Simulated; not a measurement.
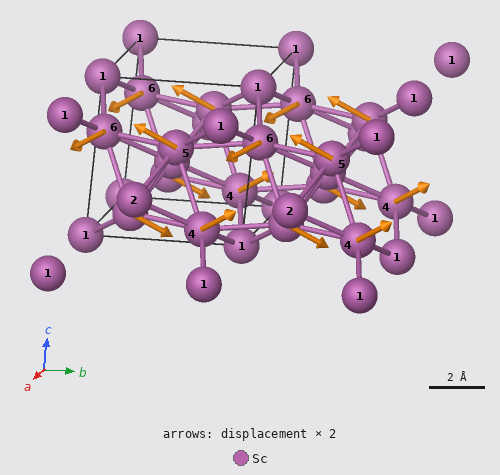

This is a relaxation of solid Sc (built on the Hg_14 type) (coarse preliminary run). The starting structure is drawn; orange arrows show the displacements (the part carried along by the change of the cell is left out), 2 times their true length.

The picture is a ball-and-stick view of the cell of the calculation, repeated 2 × 2 × 1 with one cell outlined, seen slightly off an axis.

Case: Hg type (P2_1/c, No. 14).

Theory: DFT PBE, scalar-relativistic, plane waves, PAW. Settings: plane-wave cutoff 420 eV; k-point mesh 4 × 4 × 4; occupations gaussian; smearing width 0.1 eV; no spin polarisation; cell and atoms relaxed; force threshold 0.04 eV/Å; at most 70 steps.

**What did the optimiser do to the structure, and how much energy did it gain?**

The energy falls by 425 meV per atom in 8 accepted moves (9 points after the start). The largest force component goes from 0.58 to 0.021 eV/Å. The pressure goes from −1.64 to −0.02 GPa. At 1 point the geometry stayed and the basis and grid were re-selected for the new cell (energy shift of 0.3 meV per atom at most each time). The largest moves relative to the cell, 0.93 Å, are those of Sc atoms. Cell: a 5.454 → 5.976 Å (+9.6 %), b 5.928 → 5.266 Å (−11.2 %), c 5.922 → 5.259 Å (−11.2 %), β 114.4° → 116.0°. Volume −14.7 %. Some distances before and after: Sc–Sc 4.385 → 3.184 Å, Sc–Sc 4.232 → 3.177 Å, Sc–Sc 3.924 → 3.176 Å, Sc–Sc 2.976 → 3.582 Å. New bonds form: Sc–Sc (3.92 → 3.18 Å), Sc–Sc (4.23 → 3.18 Å), Sc–Sc (4.38 → 3.18 Å). Among the angles between lasting bonds that change: Sc–Sc–Sc 126.5° → 71.4°, Sc–Sc–Sc 143.0° → 179.8°, Sc–Sc–Sc 146.0° → 111.4°. The space group (tolerance 0.01 Å) goes from P2_1/c (No. 14) to Fmmm (No. 69). The run took of the order of 110 core-seconds on a shared host.
